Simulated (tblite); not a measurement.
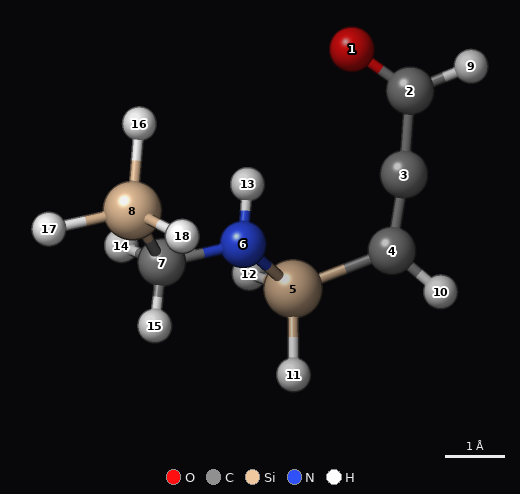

Starting structure of C$_{4}$H$_{10}$NOSi$_{2}$ (multiplicity 2). The picture is a ball-and-stick view, seen at a tilt.

Theory: GFN2-xTB geometry optimisation, gas phase in tblite 0.8.0.

```xyz
18

O     3.0902    0.4281    1.3631
C     3.3709   -0.5873    0.7533
C     2.5537   -1.0568   -0.3180
C     1.7331   -1.4010   -1.2830
Si    0.2782   -0.3939   -1.6354
N    -0.5565   -0.0358   -0.2008
C    -1.8004    0.7374   -0.1311
Si   -2.5337    0.7125    1.6038
H     4.2629   -1.2112    0.9977
H     1.8757   -2.3193   -1.8360
H    -0.6588   -1.1104   -2.5374
H     0.6638    0.8956   -2.2467
H     0.1256    0.3785    0.4517
H    -1.6159    1.7736   -0.4258
H    -2.5477    0.3242   -0.8142
H    -1.5788    1.2746    2.5936
H    -3.7741    1.5383    1.6368
H    -2.8971   -0.6807    2.0166
```

Question: Where does the relaxation end?

Answer: The energy falls by 28.9 kcal/mol in 190 geometry steps. H9 moves most after the best rigid fit: 1.85 Å. Largest moves by element: H 1.85 Å, O 1.13 Å, C 0.71 Å, N 0.61 Å, Si 0.48 Å. Among the contacts that change: C4–Si5 1.804 → 1.928 Å, C2–C3 1.427 → 1.383 Å, C3–C4 1.313 → 1.274 Å, Si8–H18 1.498 → 1.463 Å. Among the angles between lasting bonds that change: C2–C3–C4 175.1° → 161.7°, Si5–N6–H13 107.1° → 118.6°, N6–Si5–H11 107.7° → 118.5°. Among other motions, groups turn about C4–Si5 by about 40°. Cost: 1.3 s on 1 thread of Arm Neoverse V2, with other jobs on the host.

Step by step:

```json
{"step": "0", "E − E(0), kcal/mol": "0.00"}
{"step": "1", "E − E(0), kcal/mol": "-4.89"}
{"step": "2", "E − E(0), kcal/mol": "-6.31"}
{"step": "3", "E − E(0), kcal/mol": "-7.54"}
{"step": "4", "E − E(0), kcal/mol": "-9.36"}
{"step": "5", "E − E(0), kcal/mol": "-10.30"}
{"step": "6", "E − E(0), kcal/mol": "-12.12"}
{"step": "7", "E − E(0), kcal/mol": "-13.58"}
{"step": "8", "E − E(0), kcal/mol": "-15.95"}
{"step": "9", "E − E(0), kcal/mol": "-18.37"}
{"step": "10", "E − E(0), kcal/mol": "-19.96"}
{"step": "19", "E − E(0), kcal/mol": "-25.07"}
{"step": "29", "E − E(0), kcal/mol": "-27.21"}
{"step": "38", "E − E(0), kcal/mol": "-27.70"}
{"step": "48", "E − E(0), kcal/mol": "-27.84"}
{"step": "57", "E − E(0), kcal/mol": "-27.94"}
{"step": "67", "E − E(0), kcal/mol": "-28.17"}
{"step": "76", "E − E(0), kcal/mol": "-28.33"}
{"step": "86", "E − E(0), kcal/mol": "-28.38"}
{"step": "95", "E − E(0), kcal/mol": "-28.44"}
{"step": "105", "E − E(0), kcal/mol": "-28.50"}
{"step": "114", "E − E(0), kcal/mol": "-28.53"}
{"step": "124", "E − E(0), kcal/mol": "-28.60"}
{"step": "133", "E − E(0), kcal/mol": "-28.63"}
{"step": "143", "E − E(0), kcal/mol": "-28.64"}
{"step": "152", "E − E(0), kcal/mol": "-28.70"}
{"step": "162", "E − E(0), kcal/mol": "-28.81"}
{"step": "171", "E − E(0), kcal/mol": "-28.87"}
{"step": "181", "E − E(0), kcal/mol": "-28.91"}
{"step": "190", "E − E(0), kcal/mol": "-28.92"}
```

The structure at the end:

```xyz
18

O     2.8014   -0.5273    1.9006
C     3.0380   -0.3366    0.7054
C     2.5159   -1.0699   -0.3447
C     1.7142   -1.5102   -1.2312
Si   -0.0279   -0.7226   -1.4783
N    -0.1595    0.4257   -0.2304
C    -1.3307    1.2497    0.0117
Si   -2.4742    0.5369    1.3697
H     3.7443    0.4580    0.3897
H     1.9089   -2.3397   -1.8895
H    -0.9632   -1.8607   -1.4887
H    -0.0601   -0.0294   -2.7704
H     0.3906    0.2959    0.6068
H    -0.9956    2.2551    0.2897
H    -1.8668    1.3485   -0.9331
H    -1.7049    0.4404    2.6093
H    -3.6137    1.4401    1.5301
H    -2.9258   -0.7875    0.9415
```

The end point in the same view:

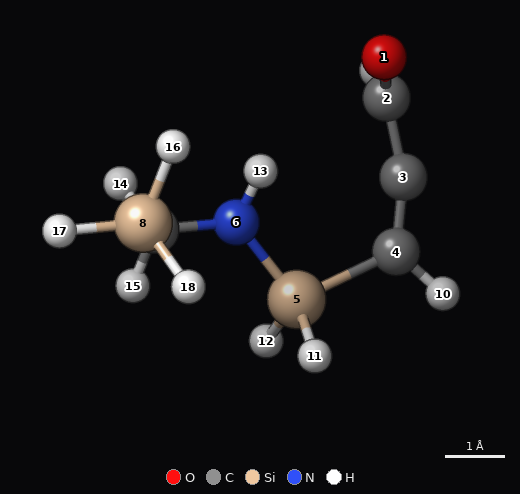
